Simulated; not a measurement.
**Run report: PaSb, geometry relaxation**

System: PaSb (P6₃/mmc, 4 atoms in the cell).
Method: DFT PBEsol, scalar-relativistic, plane waves, PAW, spin-polarised.

The structure was built on a prototype by a generator; it need not be a known phase. It belongs to a series of runs on one base structure; here: volume 29.495 Å³/atom. Figures and captions count atoms from 1; the log counts them from 0 in places.

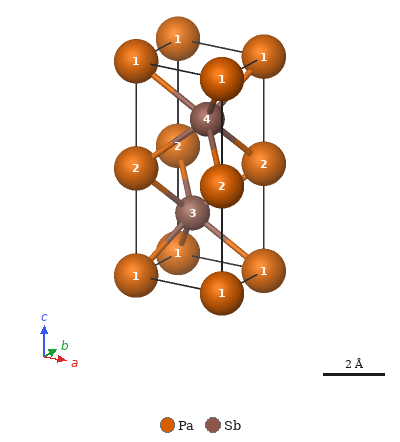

Fig. 1: The starting structure (ball-and-stick view of the cell of the calculation, seen slightly off an axis; atoms are numbered from 1 in the order of the input). Near neighbours in the crystal (not all of them lie inside the picture): Pa has 6 Sb at 3.09 Å; Sb has 6 Pa at 3.09 Å.

Input:
```yaml
crystal:
  lattice:
    - [4.3328984794, 0.0, 0.0]
    - [-2.1664492397, 3.7524001552, 0.0]
    - [0.0, 0.0, 7.2564797502]
  atoms:
    - { symbol: Pa, position: [0.0, 0.0, 0.0], spin: 0.12 }
    - { symbol: Pa, position: [0.0, 0.0, 0.5], spin: 0.12 }
    - { symbol: Sb, position: [0.3333333333, 0.6666666667, 0.25] }
    - { symbol: Sb, position: [0.6666666667, 0.3333333333, 0.75] }
basis:
  ecutwfc: 420
  ecutrho_ratio: 4
kpoints:
  mp_grid: { grid: [4, 4, 4] }
hamiltonian:
  xc: pbesol
scf:
  occupations: { method: gaussian, width: 0.05 }
output:
  forces: true
  stress: true
  eigenvalues: true
  populations: true
magnetization:
  spin_polarized: true
relax:
  f_tol: 0.04
  max_steps: 40
  cell: { stress_tol: 0.4, fix: [volume] }
```

Run on 4 threads of Arm Neoverse V1, 24 GiB of memory available, shared host.

Launch command:
```bash
dft run input.yaml --threads 4 --pin off --max-ram 8192MiB --backend cpu --events-out ev --progress --plain --runs-dir out
```

Log:
```
Warning: where an SCF of this run starts from atoms to list the orders of its open shells, Pa (sites 0, 1, from 0) starts with 1.24 μB on its 5f shell, in the place of the 0.12 μB that the deck gives it: an open f shell starts with all that it can hold by Hund's first rule. To start from spheres of the given moment, type scf.initial_density.shell_occupations: []
Pa: projections on atomic orbitals take those of the free atom [Xe 4f14 5d10] 5f2 6s2 6p6 6d1 7s2, of charge +0.00 (hamiltonian.pseudopotentials.projection_atoms); the dataset's partial waves leave at most 6.5e-5 of an orbital's norm unspanned inside its sphere
band count auto-derived: 46 (N_el = 56.0; filled up to band 28; 34 by the electrons, moments and atoms)
Engine: dft, aarch64-unknown-linux-gnu
Pseudopotentials: kind: paw
Pseudopotential: Pa, paw, valence charge 13, recommended cutoff 420 eV (normal), Pa.paw
Pseudopotential: Sb, paw, valence charge 15, recommended cutoff 420 eV (normal), Sb.paw
Functional definition: PBEsol
  exchange = pbesol_x
  correlation = pbesol_c
Crystal: 4 atoms, lattice volume = 117.981 Å³
Basis set: ecut = 420 eV, 2287 PW (Γ), exchange–correlation on 60×60×100 points (8 copies of the dense FFT grid, shifted against one another)
Bands: 46, of which v1, the nominal top of the filled ones, is band 28 counted from 1 (27 counted from 0)
Symmetry: 24 space group operations
Space group: P63/mmc (ITA 194), of the structure as read, at distance tolerance 4.9e-5 Å
Magnetic group: BNS 194.263 (UNI 1493), of the structure as read, at distance tolerance 4.9e-5 Å
k-points: 12 of 64
Non-local potential: Pa, projectors of the file, l = 0: 3, l = 1: 2, l = 2: 2, l = 3: 3
Non-local potential: Sb, projectors of the file, l = 0: 2, l = 1: 2, l = 2: 2, l = 3: 2
PAW form: soft (Blöchl's): semilocal exchange-correlation on the pseudo side does not see the compensation charge
PAW frozen core: Pa, regenerated for the run's functional, and the local potential with it (the file was generated under x = pbe(κ = 0.804, μ = 0.2195149727645171), c = pbe(β = 0.06672455060314922))
PAW frozen core: Sb, regenerated for the run's functional, and the local potential with it (the file was generated under x = pbe(κ = 0.804, μ = 0.2195149727645171), c = pbe(β = 0.06672455060314922))
PAW one-centre angular grid: Pa, 590 points (default); XC on 64 Gauss nodes
PAW one-centre angular grid: Sb, 590 points (default); XC on 64 Gauss nodes
Initial density: superposition of atomic densities (chi_scale 0.1, normalization cell)
Starting moments: Σ|m| = 0.24 μB on 2 of 4 sites
Initial wavefunctions: pseudopotential atomic-orbital guess
Functional: x = pbesol(κ = 0.804, μ = 0.12345679012345678), c = pbesol(β = 0.046)
iter 1 solved again at ethr=3.02e-3 eV; its pass at ethr=3.10e-3 eV (dr2=1.69e0 eV) is discarded
SCF iter   1: F=—  HF=-39751.586990 eV  |F-HF|=—  |Δ(HF+E_count)|=         —  Δρ=4.48e-2 (↑4.48e-2 ↓2.74e-2)  dr2=1.69e0  dr2_m=1.22e0  M=0.458 μB ∫|m|=0.540 μB  β_m=0.30  ethr=3.02e-3  ⟨swp⟩=1.0  Hψ=5970  notcnv=0
Mixer restart at iter 1: flushing history
preconditioner: auto → Kerker (q_TF=auto, 2.410 Å⁻¹)  [metal: Δε(μ)=0.050 eV  Ē_g=4.932 eV  σ=0.050 eV  W_gap=0.49  n_scr=34 (ndim 8)  ℏωp=15.3 eV  f_vac=0.000  D(μ)=4.38/eV (n_scr^D=34)]
spin=Collinear: Kerker preconditioning applied to the charge; magnetization (m = ρ↑ − ρ↓) channel mixes plain (no charge-response kernel on spin).
SCF iter   2: F=—  HF=-39751.300258 eV  |F-HF|=—  |Δ(HF+E_count)|=   2.87e-1  Δρ=3.25e-2 (↑3.25e-2 ↓2.00e-2)  dr2=1.00e0  dr2_m=6.31e-1  M=0.408 μB ∫|m|=0.480 μB  β_m=0.65  ethr=3.02e-3  ⟨swp⟩=2.0  Hψ=1508  notcnv=0
preconditioner: auto → Resta (q_TF=auto, 2.410 Å⁻¹)  ε∞=10.8  [insulator: Δε(μ)=0.069 eV  Ē_g=4.888 eV  σ=0.050 eV  W_gap=0.63  n_scr=34 (ndim 8)  ℏωp=15.3 eV  f_vac=0.000  D(μ)=3.76/eV (n_scr^D=22)  ε∞_Penn≈10.8]
spin=Collinear: Resta preconditioning applied to the charge; magnetization (m = ρ↑ − ρ↓) channel mixes plain (no charge-response kernel on spin).
SCF iter   3: F=—  HF=-39750.900282 eV  |F-HF|=—  |Δ(HF+E_count)|=   4.00e-1  Δρ=2.26e-3 (↑2.26e-3 ↓1.97e-3)  dr2=2.35e-2  dr2_m=1.84e-4  M=0.282 μB ∫|m|=0.309 μB  β_m=0.82  ethr=1.79e-3  ⟨swp⟩=3.1  Hψ=2278  notcnv=0  defer=14
SCF iter   4: F=—  HF=-39750.927025 eV  |F-HF|=—  |Δ(HF+E_count)|=   2.67e-2  Δρ=1.39e-3 (↑7.57e-4 ↓1.39e-3)  dr2=7.10e-3  dr2_m=1.97e-4  M=0.258 μB ∫|m|=0.277 μB  β_m=0.91  ethr=4.20e-5  ⟨swp⟩=2.0  Hψ=1967  notcnv=0  defer=124
SCF iter   5: F=—  HF=-39750.939549 eV  |F-HF|=—  |Δ(HF+E_count)|=   1.25e-2  Δρ=4.77e-4 (↑4.16e-4 ↓4.77e-4)  dr2=1.42e-3  dr2_m=2.85e-6  M=0.242 μB ∫|m|=0.257 μB  β_m=0.96  ethr=1.27e-5  ⟨swp⟩=2.0  Hψ=2083  notcnv=0  defer=125
SCF iter   6: F=—  HF=-39750.940370 eV  |F-HF|=—  |Δ(HF+E_count)|=   8.21e-4  Δρ=1.00e-4 (↑9.76e-5 ↓1.00e-4)  dr2=5.26e-5  dr2_m=1.85e-7  M=0.239 μB ∫|m|=0.253 μB  β_m=0.89  ethr=2.54e-6  ⟨swp⟩=2.0  Hψ=2088  notcnv=0  defer=137
SCF iter   7: F=—  HF=-39750.940403 eV  |F-HF|=—  |Δ(HF+E_count)|=   3.30e-5  Δρ=3.35e-5 (↑3.35e-5 ↓2.98e-5)  dr2=4.61e-6  dr2_m=3.15e-8  M=0.239 μB ∫|m|=0.254 μB  β_m=0.94  ethr=9.39e-8  ⟨swp⟩=2.0  Hψ=1767  notcnv=0  defer=137
SCF iter   8: F=—  HF=-39750.940411 eV  |F-HF|=—  |Δ(HF+E_count)|=   8.31e-6  Δρ=6.76e-6 (↑6.76e-6 ↓5.66e-6)  dr2=2.36e-7  dr2_m=6.07e-9  M=0.239 μB ∫|m|=0.254 μB  β_m=0.97  ethr=8.24e-9  ⟨swp⟩=2.0  Hψ=1788  notcnv=0  defer=137
SCF iter   9: F=—  HF=-39750.940411 eV  |F-HF|=—  |Δ(HF+E_count)|=   1.02e-7  Δρ=3.31e-6 (↑3.31e-6 ↓2.69e-6)  dr2=4.81e-8  dr2_m=5.10e-10  M=0.239 μB ∫|m|=0.254 μB  β_m=0.99  ethr=4.21e-10  ⟨swp⟩=2.9  Hψ=1810  notcnv=0  defer=137
iter 10 did not close the SCF: its close was put off for a magnetic moment that had not settled (scf_convergence_deferred on its scf_iter line)
SCF iter  10: F=-39750.940411 eV  HF=-39750.940411 eV  |F-HF|=2.26e-10  |Δ(HF+E_count)|=   1.03e-7  Δρ=8.17e-7 (↑4.38e-7 ↓8.17e-7)  dr2=1.39e-9  dr2_m=2.12e-10  M=0.239 μB ∫|m|=0.254 μB  β_m=0.99  ethr=8.60e-11  ⟨swp⟩=6.5  Hψ=4386  notcnv=0
SCF iter  11: F=-39750.940411 eV  HF=-39750.940411 eV  |F-HF|=5.09e-11  |Δ(HF+E_count)|=  4.58e-10  Δρ=3.12e-7 (↑1.36e-7 ↓3.12e-7)  dr2=1.28e-10  dr2_m=3.50e-11  M=0.239 μB ∫|m|=0.254 μB  ethr=2.48e-12  ⟨swp⟩=1.0  Hψ=2496  notcnv=0
SCF 1 converged in 11 iterations: F = -39750.940411 eV  dr2 = 1.28e-10
  greatest PAW one-centre occupation: 0.996 electrons in one spin orbital (limit 2), on the Sb atom at site 3 (counted from 0), in its partial waves of l = 2
relax step   1: F+E_penalty+E_count = -39750.94041121 eV  Δ(F+E_penalty+E_count) = +0.000e0 eV  max|allowed force component| = 9.252e-17 eV/Å  Δτ_max = 0.0000 Å  P = -1.202 GPa  Ω = 117.981 Å³  fix = [volume]  reactions: volume -1.202 GPa  (11 SCF iters, dr2 threshold 1.00e-7 eV, accepted)
Initial density: handed on by an earlier stage of this run
Starting moments: Σ|m| = 0.24 μB on 2 of 4 sites; this step starts from the density that it was given
Initial wavefunctions: pseudopotential atomic-orbital guess (no wavefunctions were taken with the density)
iter 1 solved again at ethr=8.41e-8 eV; its pass at ethr=3.10e-3 eV (dr2=4.71e-5 eV) is discarded
SCF iter   1: F=—  HF=-39750.940412 eV  |F-HF|=—  |Δ(HF+E_count)|=         —  Δρ=4.16e-7 (↑3.83e-7 ↓4.16e-7)  dr2=1.61e-10  dr2_m=1.06e-10  M=0.239 μB ∫|m|=0.253 μB  β_m=0.65  ethr=8.41e-8  ⟨swp⟩=3.2  Hψ=7562  notcnv=0
eigensolver tolerance schedule: the retry pair's looser diagonalisation over-reported the residual by 291948.66 of it (diagonalisation noise at an unbounded share of the residual, at the tolerance the schedule requests for it); recorded, not acted on — ethr = c·dr2/N_el stays at c = 1.0e-1
preconditioner: auto → Kerker (q_TF=auto, 2.410 Å⁻¹)  [metal: Δε(μ)=0.042 eV  Ē_g=4.700 eV  σ=0.050 eV  W_gap=0.41  n_scr=34 (ndim 8)  ℏωp=15.3 eV  f_vac=0.000  D(μ)=6.76/eV (n_scr^D=66)]
spin=Collinear: Kerker preconditioning applied to the charge; magnetization (m = ρ↑ − ρ↓) channel mixes plain (no charge-response kernel on spin).
SCF iter   2: F=—  HF=-39750.940411 eV  |F-HF|=—  |Δ(HF+E_count)|=   4.99e-7  Δρ=2.67e-7 (↑2.44e-7 ↓2.67e-7)  dr2=6.64e-11  dr2_m=4.89e-11  M=0.239 μB ∫|m|=0.253 μB  β_m=0.50  ethr=1.00e-12  ⟨swp⟩=4.0  Hψ=2691  notcnv=0
SCF iter   3: F=-39750.940411 eV  HF=-39750.940411 eV  |F-HF|=8.73e-11  |Δ(HF+E_count)|=  7.28e-12  Δρ=2.10e-7 (↑9.66e-8 ↓2.10e-7)  dr2=1.13e-10  dr2_m=1.04e-11  M=0.239 μB ∫|m|=0.253 μB  ethr=1.00e-12  ⟨swp⟩=3.9  Hψ=3035  notcnv=0
SCF 2 converged in 3 iterations: F = -39750.940411 eV  dr2 = 1.13e-10
relax step   2: F+E_penalty+E_count = -39750.94041121 eV  Δ(F+E_penalty+E_count) = -4.366e-11 eV  max|allowed force component| = 7.401e-17 eV/Å  Δτ_max = 0.0000 Å  P = -1.202 GPa  Ω = 117.981 Å³  fix = [volume]  reactions: volume -1.202 GPa  stress off target by 3.70e-1 GPa on what of the cell is left free  SCF on the basis re-selected at this cell (its energy is not comparable with the rows above)  (3 SCF iters)
```

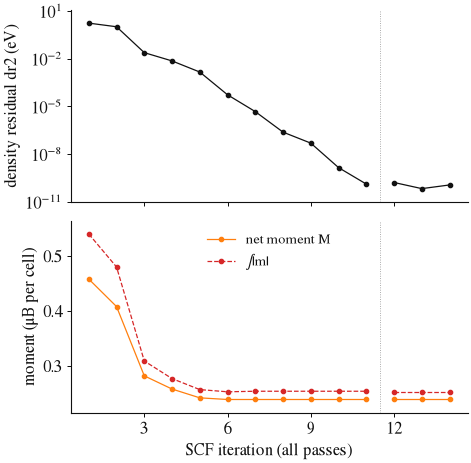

Fig. 2: Convergence of the self-consistent field: density residual dr2 and magnetic moment against the SCF iteration. The dotted lines part the SCF passes of the relaxation: geometry steps, rejected trials and re-solves on a re-selected basis. The passes take 11 and 3 iterations. The net moment goes from 0.5 to 0.2 μB per cell.

```
basis re-selected at this cell: Δ(F+E_penalty+E_count) = -4.366e-11 eV, ΔP = -0.000 GPa vs the last step (what re-selecting the basis moved, of the pressure what is left beyond the Pulay correction that the steps carried, after the strain that the cell walked since its last selection, with what the two solves' SCF thresholds leave and, on support functions, any second-order correction that the steps lacked; it is no measure of the basis error at this ecutwfc). This SCF's stress stands 3.70e-1 GPa from its target on what of the cell is left free (relax.cell.stress_tol is 4.00e-1 GPa) and its largest allowed force component is 7.40e-17 eV/Å (relax.f_tol is 4.00e-2 eV/Å): within both
SCF converged after 3 iterations
Magnetization: 0.2388 μB (28.1194 up, 27.8806 down)
Absolute magnetization: 0.2537 μB (∫|ρ↑−ρ↓|, with the PAW one-centre terms)
Spin contamination: 0.0011 ħ² per cell (⟨S²⟩ above its minimum at these occupations)
Per-site moments (μB) at R_I (Å): [(0.09845360664313292, 1.2746873557557634), (0.09845360664313293, 1.2746873557557634), (-0.003026712287600577, 1.2746873557557634), (-0.0030267122876007466, 1.2746873557557634)]
Free energy (F): -39750.940411 eV
Harris-Foulkes:  -39750.940411 eV  (|F-HF|=8.73e-11)
Internal energy: -39750.931964 eV  (E = F + TS)
E sigma→0 (E₀):  -39750.936188 eV
Entropy (-TS):   -0.008447 eV (-2.112 meV/atom)
Fermi energy:    13.464376 eV
--- Per-component energies (eV) ---
  E_band       = -281.012715
  E_kinetic    = 910.978478
  E_local      = -4029.162347  (includes V_loc(G=0)·N_el)
  E_nonlocal   = 1118.010319
  E_hartree    = 1735.391699
  E_xc         = -741.346084
  E_vxc        = -548.731889  (∫ρ·V_xc dr)
  E_paw        = -33566.544722  (= ΣΔE_a)
  E_vpaw       = -1202.890614  (= ΣTr[D̂ρ^β])
  E_aug_tail   = 0.000003  (compensation charges beyond the density's cutoff)
  E_ewald      = -5179.238550
  E_core_change = 0.979239  (= ΣΔE_core)
  E_smearing   = -0.008447  (= −TS)
  E_closure    = 0.000000  (closes the sum)
  Σ components = -39750.940411   (vs F -39750.940411, Δ=0.00e0)
--- Forces (eV/Å), atoms counted from 1 ---
  atom   1  Pa    -0.00000000     0.00000000    -0.00000000
  atom   2  Pa    -0.00000000    -0.00000000     0.00000000
  atom   3  Sb     0.00000000     0.00000000     0.00000000
  atom   4  Sb    -0.00000000    -0.00000000     0.00000000
  max |Σ_I F_I| component: 9.25e-18 eV/Å
--- Stress (GPa, compression-positive) ---
       -1.387138       0.000000       0.000000
        0.000000      -1.387138       0.000000
        0.000000       0.000000      -0.832585
  P = ⅓ Tr σ = -1.2023 GPa (-12.023 kbar)
--- Band table (eV; the first three rows and the last of 24) ---
  k-point 0 ↑: bands = ["-28.9885", "-28.9407", "-14.9435", "-14.9435", "-14.9427", "-14.9427", "-14.9219", "-14.9219", "-14.9177", "-14.9177", "-14.8995", "-14.8985", "-6.0089", "-5.4328", "-5.4328", "-5.3080", "-5.3080", "-4.9094", "2.9975", "5.0632", "8.5192", "10.6326", "10.6326", "12.0620", "12.1287", "12.1361", "12.1361", "13.3339", "13.6949", "13.6949", "13.7710", "13.7954", "13.7954", "13.9489", "13.9489", "13.9922", "14.0796", "14.0796", "14.1405", "14.1620", "14.4144", "14.4144", "16.2976", "16.3501", "16.3501", "16.9772"]
  k-point 1 ↑: bands = ["-28.9816", "-28.9478", "-14.9436", "-14.9436", "-14.9430", "-14.9430", "-14.9210", "-14.9210", "-14.9181", "-14.9181", "-14.8993", "-14.8986", "-5.8666", "-5.4148", "-5.4148", "-5.3266", "-5.3266", "-5.0932", "3.2556", "4.6615", "9.0833", "10.8086", "10.8086", "11.4682", "11.8525", "11.8525", "12.5305", "13.3894", "13.6681", "13.7029", "13.7029", "13.7650", "13.7650", "13.8518", "13.9585", "13.9585", "14.0258", "14.0258", "14.1437", "14.1589", "14.6429", "14.6429", "15.9714", "16.0601", "16.0601", "17.4422"]
  k-point 2 ↑: bands = ["-28.9647", "-28.9647", "-14.9435", "-14.9435", "-14.9435", "-14.9435", "-14.9194", "-14.9194", "-14.9194", "-14.9194", "-14.8990", "-14.8990", "-5.5002", "-5.5002", "-5.3710", "-5.3710", "-5.3710", "-5.3710", "3.9023", "3.9023", "10.2821", "10.2821", "11.2805", "11.2805", "11.2805", "11.2805", "13.1866", "13.1866", "13.6222", "13.6222", "13.7264", "13.7264", "13.7264", "13.7264", "13.9759", "13.9759", "13.9759", "13.9759", "14.1513", "14.1513", "15.2633", "15.2633", "15.2633", "15.2633", "16.4198", "16.4198"]
  k-point 11 ↓: bands = ["-28.9002", "-28.9002", "-14.9468", "-14.9468", "-14.9428", "-14.9428", "-14.9171", "-14.9171", "-14.9151", "-14.9151", "-14.8965", "-14.8965", "-5.6418", "-5.6418", "-5.4861", "-5.4861", "-5.3123", "-5.3123", "4.4749", "4.4749", "9.9925", "9.9925", "10.4533", "10.4533", "11.6830", "11.6830", "13.3511", "13.3511", "13.5251", "13.5251", "13.7721", "13.7721", "13.9678", "13.9678", "14.0017", "14.0017", "14.2335", "14.2335", "14.3674", "14.3674", "14.9379", "14.9379", "16.3681", "16.3681", "16.9223", "16.9223"]
--- Relaxed structure (1 steps of the walk, 1 accepted, 1 SCFs on fresh bases) ---
  F+E_penalty+E_count = -39750.94041121 eV   max|allowed force component| = 7.401e-17 eV/Å   (the final SCF, on the basis selected at the relaxed cell)
  cell:  # Å, volume = 117.9814 Å³
    - [4.332898479411914, 0.0, 0.0]
    - [-2.166449239705957, 3.7524001551896826, 0.0]
    - [0.0, 0.0, 7.2564797502]
  atoms:
    - { symbol: Pa, position: [0.0, 0.0, 0.0] }
    - { symbol: Pa, position: [0.0, 0.0, 0.49999999999999994] }
    - { symbol: Sb, position: [0.33333333333333326, 0.6666666666666665, 0.24999999999999997] }
    - { symbol: Sb, position: [0.6666666666666666, 0.33333333333333326, 0.7499999999999999] }
--- Löwdin populations: 4 sites ---
  site symbol       q [e]    m [muB]
     0     Pa     13.3406     0.1272
     1     Pa     13.3406     0.1272
     2     Sb     14.6121    -0.0082
     3     Sb     14.6121    -0.0082
  spilling = 0.001690 (of n_electrons = 56.000000)
```

File populations.tsv:
```
# site	symbol	l	j	q_up	q_dn
# orbitals = lowdin
# n_electrons = 56.000000
# spilling = 0.001690
# projection_atom_Pa: [Xe 4f14 5d10] 5f2 6s2 6p6 6d1 7s2
0	Pa	0_6S	-	0.957090	0.957141
0	Pa	0_7S	-	0.286816	0.285290
0	Pa	1_6P	-	2.976353	2.976156
0	Pa	2_6D	-	1.643631	1.621545
0	Pa	3_5F	-	0.870008	0.766561
1	Pa	0_6S	-	0.957090	0.957141
1	Pa	0_7S	-	0.286816	0.285290
1	Pa	1_6P	-	2.976353	2.976156
1	Pa	2_6D	-	1.643631	1.621545
1	Pa	3_5F	-	0.870008	0.766561
2	Sb	0_5S	-	0.684288	0.684995
2	Sb	1_5P	-	1.623973	1.631546
2	Sb	2_4D	-	4.993677	4.993619
3	Sb	0_5S	-	0.684288	0.684995
3	Sb	1_5P	-	1.623973	1.631546
3	Sb	2_4D	-	4.993677	4.993619
```

Trajectory as extended XYZ (Å, eV, eV/Å), 2 frames, from step=1 to step=2:
```
4
Lattice="4.3329 0.0000 0.0000 -2.1664 3.7524 0.0000 0.0000 0.0000 7.2565" Properties=species:S:1:pos:R:3:forces:R:3 step=1 energy=-39750.94041 pressure_GPa=-1.20
Pa    0.0000    0.0000    0.0000    0.0000   0.0000   0.0000
Pa    0.0000    0.0000    3.6282    0.0000   0.0000   0.0000
Sb    0.0000    2.5016    1.8141    0.0000   0.0000   0.0000
Sb    2.1664    1.2508    5.4424    0.0000   0.0000   0.0000
4
Lattice="4.3329 0.0000 0.0000 -2.1664 3.7524 0.0000 0.0000 0.0000 7.2565" Properties=species:S:1:pos:R:3:forces:R:3 step=2 energy=-39750.94041 pressure_GPa=-1.20
Pa    0.0000    0.0000    0.0000    0.0000   0.0000   0.0000
Pa    0.0000    0.0000    3.6282    0.0000   0.0000   0.0000
Sb    0.0000    2.5016    1.8141    0.0000   0.0000   0.0000
Sb    2.1664    1.2508    5.4424    0.0000   0.0000   0.0000
```

Summary:

| quantity | value |
| --- | --- |
| outcome | converged |
| space group (tolerance 0.01 Å) | P6₃/mmc (194) |
| electrons treated | 56 |
| free energy | −39750.9404 eV |
| Fermi energy | 13.464 eV |
| gap on the k-point mesh | none (metallic) |
| net moment of the cell | 0.24 μB |
| integrated absolute moment | 0.25 μB |
| pressure | −1.20 GPa |
| final volume | 117.98 Å³ |
| largest force (length of the vector) at the end | under 0.001 eV/Å |
| final cell | a = 4.333 Å, b = 4.333 Å, c = 7.256 Å, α = 90.00°, β = 90.00°, γ = 120.00° |
| wall time | 6.7 s (CPU time 24 s) |
| peak memory | 0.55 GiB |

Remarks:

Spin–orbit coupling is left out, which matters for Pa.
